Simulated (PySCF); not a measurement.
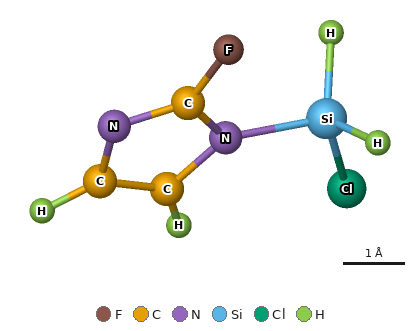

Figure 1. The structure (ball-and-stick view, seen at a tilt). Bond lengths as drawn: Cl–Si 2.00 Å, C–C 1.36 Å, C–F 1.32 Å, C–H 1.07 Å, C–N 1.29 to 1.38 Å, H–Si 1.46 Å and N–Si 1.76 Å.

**C₃H₄ClFN₂Si: NMR shielding calculation**

System: C₃H₄ClFN₂Si.
Method: GIAO CAM-B3LYP/ANO-RCC-VDZP NMR shielding, non-relativistic, gas phase (PySCF 2.14.0).

The run did not end well. The geometry comes from this level: GFN2-xTB.

Log
```
final grid: 112376 points
cycle   1  E = -1075.2110524208  dE =  1.811e+00  |g| = 6.751e-01  |ddm| = 5.101e+00
cycle   2  E = -1075.1667208888  dE =  4.433e-02  |g| = 8.710e-01  |ddm| = 1.345e+00
cycle   3  E = -1075.0545064592  dE =  1.122e-01  |g| = 1.129e+00  |ddm| = 1.579e+00
cycle   4  E = -1074.6791030011  dE =  3.754e-01  |g| = 1.749e+00  |ddm| = 2.329e+00
cycle   5  E = -1073.9289859506  dE =  7.501e-01  |g| = 2.513e+00  |ddm| = 3.436e+00
cycle   6  E = -1068.5619457919  dE =  5.367e+00  |g| = 4.955e+00  |ddm| = 7.573e+00
cycle   7  E = -1029.9405221399  dE =  3.862e+01  |g| = 9.383e+00  |ddm| = 1.789e+01
cycle   8  E = -969.2005084333  dE =  6.074e+01  |g| = 1.771e+01  |ddm| = 2.724e+01
cycle   9  E = -768.0726909310  dE =  2.011e+02  |g| = 1.851e+01  |ddm| = 5.287e+01
cycle  10  E = -783.1008474986  dE = -1.503e+01  |g| = 1.037e+01  |ddm| = 7.593e+01
[... 74 cycles left out ...]
cycle  85  E = -515.0791827929  dE =  1.814e+02  |g| = 2.147e+01  |ddm| = 1.676e+02
cycle  86  E = -696.4595444757  dE = -1.814e+02  |g| = 7.076e+00  |ddm| = 1.676e+02
cycle  87  E = -515.0791827929  dE =  1.814e+02  |g| = 2.147e+01  |ddm| = 1.676e+02
cycle  88  E = -696.4595444757  dE = -1.814e+02  |g| = 7.076e+00  |ddm| = 1.676e+02
cycle  89  E = -515.0791827929  dE =  1.814e+02  |g| = 2.147e+01  |ddm| = 1.676e+02
cycle  90  E = -696.4595444757  dE = -1.814e+02  |g| = 7.076e+00  |ddm| = 1.676e+02
cycle  91  E = -515.0791827929  dE =  1.814e+02  |g| = 2.147e+01  |ddm| = 1.676e+02
cycle  92  E = -696.4595444757  dE = -1.814e+02  |g| = 7.076e+00  |ddm| = 1.676e+02
cycle  93  E = -515.0791827929  dE =  1.814e+02  |g| = 2.147e+01  |ddm| = 1.676e+02
cycle  94  E = -696.4595444757  dE = -1.814e+02  |g| = 7.076e+00  |ddm| = 1.676e+02
SCF not converged, last energy = -696.4595444757
```

This output came from the following input.

Input file
```
{"job": {"kind": "nmr", "xc": "CAM-B3LYP", "basis": "ANO-RCC-VDZP", "pop": false, "scf": {"diis": false, "max_cycle": 94}}, "charge": 0, "multiplicity": 1}
F     -0.180360     1.937416    -1.350682
C     -0.712083     0.958670    -0.633859
N     -1.967707     0.778283    -0.420756
C     -2.014282    -0.345556     0.364258
C     -0.759667    -0.805526     0.595450
N      0.112917     0.045764    -0.056511
Si     1.868645     0.065389    -0.158261
Cl     2.499077    -1.497048     0.912178
H     -2.956151    -0.728901     0.698276
H     -0.399035    -1.644015     1.152523
H      2.206673    -0.086513    -1.566416
H      2.303171     1.321352     0.437774
```

The first line tells a small driver script what to run in PySCF; the rest is the geometry in Å.

Run as:
```bash
OMP_NUM_THREADS=1 python <driver script> task.json out
```

What the run reported

```tsv
quantity	value
outcome	not converged
total energy	−696.459544 hartree
HOMO	−92.53 eV
LUMO	−80.76 eV
dipole moment	653.59 D
hardware	1 CPU thread, shared host
wall time	95 s
peak memory	0.7 GiB
```

What went wrong

Some settings of this run were drawn to be unusual or wrong. The run did not converge. At least one of its steps failed, so the values that rest on that step are not results.

Hardware used: one thread of Arm Neoverse V1. The machine was shared with other jobs.
